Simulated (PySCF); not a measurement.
## Electronic structure of C₅H₆O₂Si in real space

Input file:

```
{"job": {"kind": "nmr", "xc": "PBE0", "basis": "pcSseg-1"}, "charge": 0, "multiplicity": 1}
C     -2.440261    -1.034670    -0.041249
Si    -1.939937     0.783717    -0.219002
C     -0.079125     0.843682    -0.225990
C      1.131525     0.857126    -0.229386
C      2.555281     0.823104    -0.228963
O      3.289545     1.780077    -0.325217
C      3.136295    -0.587891    -0.090808
O      2.491499    -1.590722     0.009749
H     -2.056023    -1.630427    -0.864869
H     -3.520882    -1.146165    -0.028552
H     -2.052578    -1.461916     0.879773
H     -2.377718     1.587179     0.926093
H     -2.380713     1.354528    -1.495429
H      4.242414    -0.578095    -0.093293
```

Run with:

```sh
OMP_NUM_THREADS=1 python probes_run.py task.json out
```

Geometry: GFN2-xTB.

Computed with PBE0/pcSseg-1, SCF density, gas phase, non-relativistic (PySCF 2.14.0).

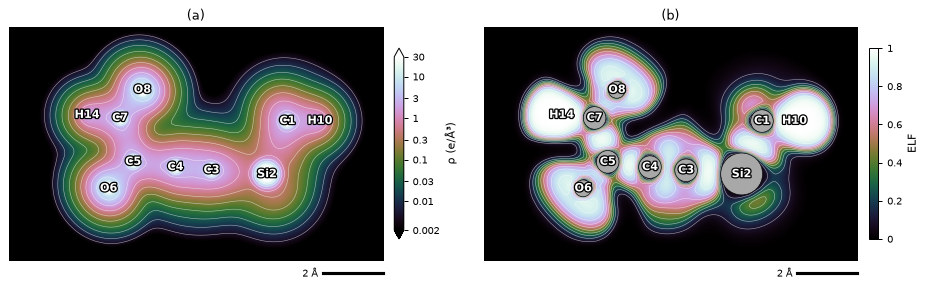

Figure 1. (a) total electron density; (b) electron localisation function on the plane of atoms C4, C5 and C7. Grey discs cover the atomic cores in the ELF map.

Read the bonding off the picture.

Answer. The plane passes through C, Si, O and H nuclei. C–O (1.20 Å): ρ at the midpoint is about 3.4 e/Å³; the ELF peaks at about 0.85 between the atoms (a multiple bond). C–C (1.21 Å): ρ is about 2.7 e/Å³ halfway; the ELF peaks at about 0.85 between the atoms (a multiple bond). C–Si (1.86 Å): ρ at the midpoint is about 0.91 e/Å³; the ELF peaks at about 0.95 between the atoms: a covalent bond. C–H (1.09 Å): ρ at the midpoint is about 1.9 e/Å³; the ELF climbs to about 1 towards the hydrogen, as it does in any bond to H: a covalent bond by its length. The ELF also peaks beside O6 and O8, away from the bonds: lone-pair regions.

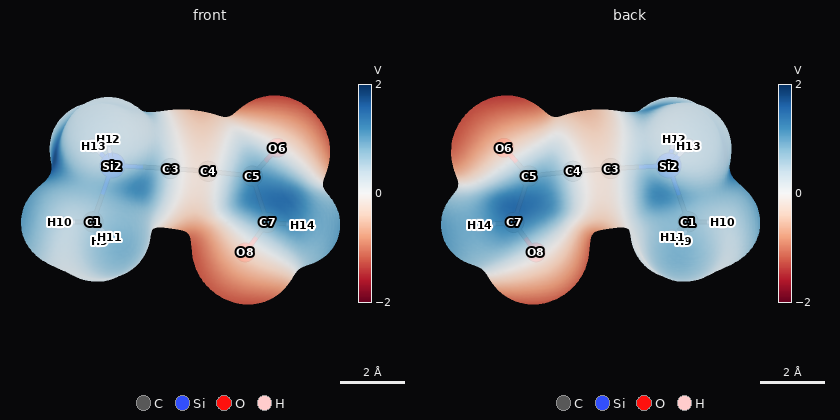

Figure 2. The molecular electrostatic potential painted on the density surface at 0.002 e/bohr³, seen from the front and from behind; red is negative and blue positive.

Which sites attract a positive test charge, and which a negative one?

Answer. A positive charge is drawn to the negative regions and a negative charge to the positive ones. The most negative region (about −1.3 V, or −30 kcal/mol for a unit charge) lies over O6, the most positive (about +1.6 V, or +37 kcal/mol for a unit charge) over Si2. O6 is a likely acceptor of a hydrogen bond.

How polar is the molecule by this calculation?

Answer. Its dipole moment is 2.34 D.

Time and hardware: the PBE0/pcSseg-1 NMR shielding run behind this (14 atoms in its input) took 50 s on one thread of Intel Xeon at 2.7 GHz, with a peak memory of 0.94 GiB. The host was shared with other jobs.
